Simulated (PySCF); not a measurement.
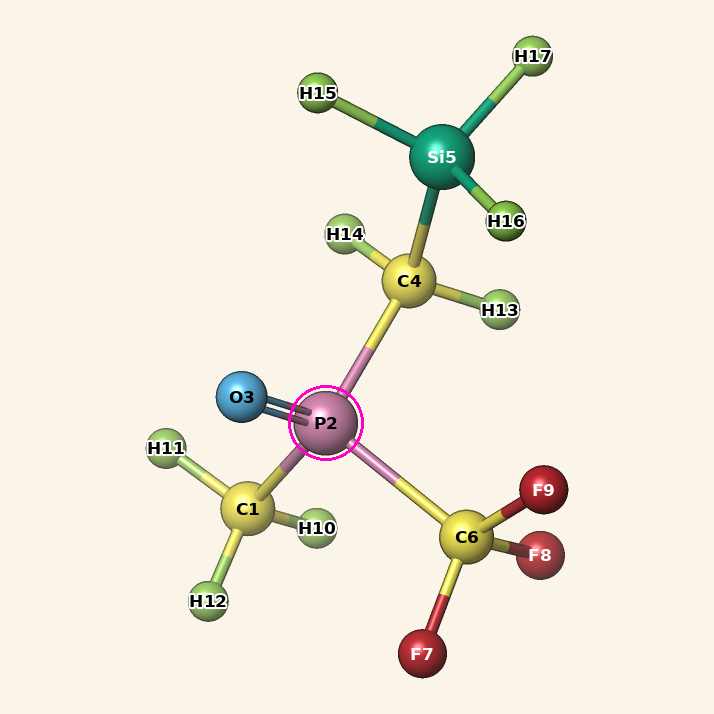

Depth is shown by fading: the farther an atom, the more it takes the colour of the background. Circles mark the stereogenic atoms. The computed structure is the end point of a PBE0-D3(BJ)/def2-SVP optimisation. No frequency run is at hand to confirm it as a minimum.

Q: What are the Cahn–Ingold–Prelog descriptors?

A: P2: R (priorities O3 > C4 > C6 > C1).

Q: Write the isomeric SMILES.

A: C[P@](=O)(C[SiH3])C(F)(F)F

Cost: the PBE0-D3(BJ)/def2-SVP geometry optimisation behind this (17 atoms in its input) took 3.7 min of wall time on one thread of Intel Xeon 6975P-C, with a peak memory of 0.85 GiB. The host was shared with other jobs.
